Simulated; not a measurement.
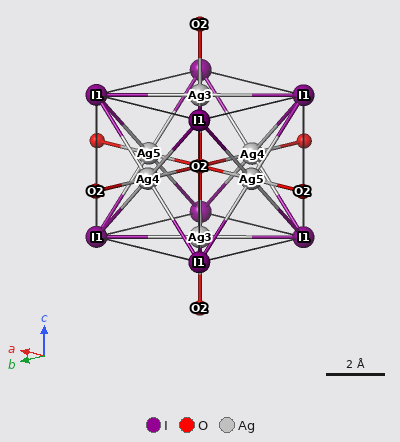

*The structure as given in the input (ball-and-stick view of the cell of the calculation, seen at an oblique angle; bonded neighbours outside the cell are drawn too; atoms are numbered from 1 in the order of the input). An atom can appear more than once, as a periodic image.*

## Single-point calculation of Ag3IO

- system: Ag3IO (5 atoms in the cell)
- method: DFT PBEsol, scalar-relativistic, plane waves, PAW, no spin polarisation

Figures and captions count atoms from 1; the log counts them from 0 in places.

**The input**
```yaml
crystal:
  lattice:
    - [5.1, 0.0, 0.0]
    - [0.0, 5.1, 0.0]
    - [0.0, 0.0, 5.1]
  atoms:
    - { symbol: I, position: [0.0, 0.0, 0.0] }
    - { symbol: O, position: [0.5, 0.5, 0.5] }
    - { symbol: Ag, position: [0.5, 0.5, 0.0] }
    - { symbol: Ag, position: [0.5, 0.0, 0.5] }
    - { symbol: Ag, position: [0.0, 0.5, 0.5] }
basis:
  ecutwfc: 420
kpoints:
  mp_grid: { grid: [4, 4, 4] }
hamiltonian:
  xc: pbesol
scf:
  occupations: { method: gaussian, width: 0.05 }
output:
  forces: true
  stress: true
  eigenvalues: true
```

Run on 1 thread of Arm Neoverse N1, 54 GiB of memory available, shared host.

Command:
```bash
dft run input.yaml --threads 1 --pin off --max-ram 1228MiB --backend cpu --events-out ev --progress --plain --runs-dir out
```

**What the program printed**
```
Engine: dft, aarch64-unknown-linux-gnu
Pseudopotentials: kind: paw
Pseudopotential: I, paw, valence charge 17, recommended cutoff 420 eV (normal), I.paw
Pseudopotential: O, paw, valence charge 6, recommended cutoff 420 eV (normal), O.paw
Pseudopotential: Ag, paw, valence charge 19, recommended cutoff 420 eV (normal), Ag.paw
Functional definition: PBEsol
  exchange = pbesol_x
  correlation = pbesol_c
Crystal: 5 atoms, lattice volume = 132.651 Å³
Basis set: ecut = 420 eV, 2553 PW (Γ), exchange–correlation on 72×72×72 points (8 copies of the dense FFT grid, shifted against one another)
Bands: 48, of which v1, the nominal top of the filled ones, is band 40 counted from 1 (39 counted from 0)
Symmetry: 48 space group operations
Space group: Pm-3m (ITA 221), of the structure as read, at distance tolerance 5.1e-5 Å
k-points: 10 of 64
Non-local potential: I, projectors of the file, l = 0: 2, l = 1: 2, l = 2: 2, l = 3: 2
Non-local potential: O, projectors of the file, l = 0: 2, l = 1: 2, l = 2: 1
Non-local potential: Ag, projectors of the file, l = 0: 3, l = 1: 2, l = 2: 2, l = 3: 1
PAW form: soft (Blöchl's): semilocal exchange-correlation on the pseudo side does not see the compensation charge
PAW frozen core: I, regenerated for the run's functional, and the local potential with it (the file was generated under x = pbe(κ = 0.804, μ = 0.2195149727645171), c = pbe(β = 0.06672455060314922))
PAW frozen core: O, regenerated for the run's functional, and the local potential with it (the file was generated under x = pbe(κ = 0.804, μ = 0.2195149727645171), c = pbe(β = 0.06672455060314922))
PAW frozen core: Ag, regenerated for the run's functional, and the local potential with it (the file was generated under x = pbe(κ = 0.804, μ = 0.2195149727645171), c = pbe(β = 0.06672455060314922))
PAW one-centre angular grid: I, 590 points (default); XC on 64 Gauss nodes
PAW one-centre angular grid: O, 110 points (default); XC on 64 Gauss nodes
PAW one-centre angular grid: Ag, 590 points (default); XC on 64 Gauss nodes
Initial density: superposition of atomic densities (neutral atoms: chi_scale 0, normalization atom), corrected by the library's trained network
Initial wavefunctions: pseudopotential atomic-orbital guess
Functional: x = pbesol(κ = 0.804, μ = 0.12345679012345678), c = pbesol(β = 0.046)
SCF iter   1: F=—  HF=-30555.508694 eV  |F-HF|=—  |Δ(HF+E_count)|=         —  Δρ=9.01e-3  dr2=1.11e-1  ethr=1.77e-3  ⟨swp⟩=6.6  Hψ=1724  notcnv=0  defer=2
preconditioner: auto → LDOS  [insulator: Δε(μ)=0.716 eV  Ē_g=8.066 eV  σ=0.050 eV  W_gap=0.83  n_scr=32 (ndim 8)  ℏωp=21.9 eV  f_vac=0.030  D(μ)=1.33/eV (n_scr^D=6)  ε∞_Penn≈8.3  β→1.0]
SCF iter   2: F=—  HF=-30555.516463 eV  |F-HF|=—  |Δ(HF+E_count)|=   7.77e-3  Δρ=1.06e-2  dr2=1.31e-1  ethr=1.39e-4  ⟨swp⟩=3.0  Hψ=1078  notcnv=0  defer=17
SCF iter   3: F=—  HF=-30555.483049 eV  |F-HF|=—  |Δ(HF+E_count)|=   3.34e-2  Δρ=1.65e-3  dr2=2.58e-3  ethr=1.39e-4  ⟨swp⟩=2.0  Hψ=756  notcnv=0  defer=17
SCF iter   4: F=—  HF=-30555.482114 eV  |F-HF|=—  |Δ(HF+E_count)|=   9.35e-4  Δρ=1.93e-4  dr2=4.58e-5  ethr=3.23e-6  ⟨swp⟩=2.0  Hψ=846  notcnv=0  defer=7
automatic band count: iteration 4 solves 47 bands in place of 48: the levels show a gap, and the empty bands left out lie too high to hold charge; the band table lists the bands solved (type scf.n_extra_bands for more)
SCF iter   5: F=—  HF=-30555.482057 eV  |F-HF|=—  |Δ(HF+E_count)|=   5.73e-5  Δρ=2.69e-5  dr2=1.13e-6  ethr=5.72e-8  ⟨swp⟩=2.0  Hψ=744  notcnv=0  defer=7
SCF iter   6: F=-30555.482056 eV  HF=-30555.482056 eV  |F-HF|=5.02e-8  |Δ(HF+E_count)|=   3.48e-7  Δρ=6.61e-6  dr2=6.19e-8  ethr=1.25e-10  ⟨swp⟩=9.3  Hψ=2209  notcnv=0
SCF 1 converged in 6 iterations: F = -30555.482056 eV  dr2 = 6.19e-8
  greatest PAW one-centre occupation: 1.001 electrons in one spin orbital (limit 2), on the Ag atom at site 4 (counted from 0), in its partial waves of l = 0
```

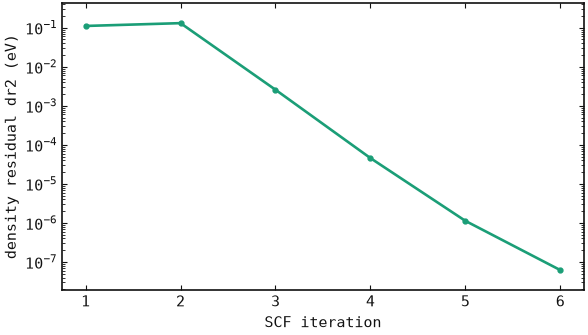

*Convergence of the self-consistent field: density residual dr2 against the SCF iteration.*

The residual falls almost steadily, with no more than small rises.

```
SCF converged after 6 iterations
Free energy (F): -30555.482056 eV
Harris-Foulkes:  -30555.482056 eV  (|F-HF|=5.02e-8)
Internal energy: -30555.480400 eV  (E = F + TS)
E sigma→0 (E₀):  -30555.481228 eV
Entropy (-TS):   -0.001656 eV (-0.331 meV/atom)
Fermi energy:    6.837172 eV
--- Per-component energies (eV) ---
  E_band       = -1544.989474
  E_kinetic    = 1932.419808
  E_local      = -11371.997202  (includes V_loc(G=0)·N_el)
  E_nonlocal   = 217.726375
  E_hartree    = 5140.943658
  E_xc         = -737.700715
  E_vxc        = -906.901422  (∫ρ·V_xc dr)
  E_paw        = -16399.985802  (= ΣΔE_a)
  E_vpaw       = -1698.114582  (= ΣTr[D̂ρ^β])
  E_aug_tail   = 0.003241  (compensation charges beyond the density's cutoff)
  E_ewald      = -9338.305409
  E_core_change = 1.415647  (= ΣΔE_core)
  E_smearing   = -0.001656  (= −TS)
  E_closure    = 0.000000  (closes the sum)
  Σ components = -30555.482056   (vs F -30555.482056, Δ=0.00e0)
--- Forces (eV/Å), atoms counted from 1 ---
  atom   1  I     -0.00000000     0.00000000    -0.00000000
  atom   2  O      0.00000000     0.00000000     0.00000000
  atom   3  Ag     0.00000000    -0.00000000     0.00000000
  atom   4  Ag     0.00000000    -0.00000000    -0.00000000
  atom   5  Ag     0.00000000    -0.00000000    -0.00000000
  max |Σ_I F_I| component: 4.29e-28 eV/Å
--- Stress (GPa, compression-positive) ---
      -10.716342      -0.000000       0.000000
       -0.000000     -10.716342       0.000000
        0.000000       0.000000     -10.716342
  P = ⅓ Tr σ = -10.7163 GPa (-107.163 kbar)
--- Band table (eV; the first three rows and the last of 10) ---
  k-point 0: bands = ["-82.9947", "-82.9942", "-82.9942", "-46.5654", "-46.5654", "-46.5654", "-46.5646", "-46.5646", "-46.5646", "-46.4825", "-46.4825", "-46.4825", "-37.5963", "-37.5963", "-37.5959", "-37.5959", "-37.5959", "-8.9851", "-5.0885", "4.0403", "4.0403", "4.0403", "4.1027", "4.1027", "4.5212", "4.5212", "4.5212", "4.6221", "4.6322", "4.6322", "4.6322", "4.7410", "4.7410", "4.8243", "4.9782", "4.9782", "4.9782", "5.5574", "5.5574", "5.5574", "6.0698", "9.8744", "9.8744", "13.3982", "13.3982", "13.3982", "14.8300"]
  k-point 1: bands = ["-82.9946", "-82.9943", "-82.9942", "-46.5654", "-46.5653", "-46.5653", "-46.5647", "-46.5647", "-46.5647", "-46.4826", "-46.4826", "-46.4826", "-37.5963", "-37.5963", "-37.5959", "-37.5959", "-37.5959", "-8.9664", "-5.0625", "3.6534", "3.9049", "3.9808", "3.9808", "4.0758", "4.1844", "4.1844", "4.2083", "4.3786", "4.4847", "4.6604", "4.6604", "4.7375", "4.7610", "4.9783", "5.1268", "5.3395", "5.3395", "5.3583", "5.7285", "5.7285", "7.5556", "10.0951", "10.1155", "12.7234", "12.7234", "12.9282", "13.4165"]
  k-point 2: bands = ["-82.9945", "-82.9944", "-82.9942", "-46.5653", "-46.5650", "-46.5650", "-46.5650", "-46.5650", "-46.5647", "-46.4827", "-46.4826", "-46.4826", "-37.5963", "-37.5963", "-37.5959", "-37.5959", "-37.5959", "-8.9476", "-5.0360", "3.2845", "3.4223", "3.8892", "3.8892", "4.0813", "4.0813", "4.1193", "4.3646", "4.4226", "4.4403", "4.5849", "4.5849", "4.6299", "4.7521", "4.9785", "5.1524", "5.4472", "5.6730", "5.6730", "5.8444", "5.8444", "9.1562", "9.3620", "10.6210", "11.6350", "12.0687", "12.0687", "14.2731"]
  k-point 9: bands = ["-82.9944", "-82.9944", "-82.9944", "-46.5675", "-46.5675", "-46.5675", "-46.5625", "-46.5625", "-46.5625", "-46.4880", "-46.4800", "-46.4800", "-37.5962", "-37.5962", "-37.5959", "-37.5959", "-37.5959", "-8.8745", "-4.9706", "3.0262", "3.0262", "3.0262", "4.3142", "4.3149", "4.3149", "4.3149", "4.4415", "4.4415", "4.4415", "4.4441", "4.4441", "4.4441", "4.5984", "4.5984", "4.8848", "4.8848", "4.8848", "6.3175", "6.3175", "6.3175", "10.1139", "10.1139", "10.1139", "11.7381", "12.4944", "12.4944", "12.4944"]
```

**Results in brief**

```tsv
quantity	value
outcome	converged
space group (tolerance 0.01 Å)	Pm-3m (221)
electrons treated	80
free energy	−30555.4821 eV
Fermi energy	6.837 eV
gap on the k-point mesh	none (metallic)
pressure	−10.72 GPa
largest force (length of the vector)	under 0.001 eV/Å
wall time	7.3 s
peak memory	0.38 GiB
```

**Notes**

The cell is under a tension of 10.7 GPa at this level, so it is not at its equilibrium volume.
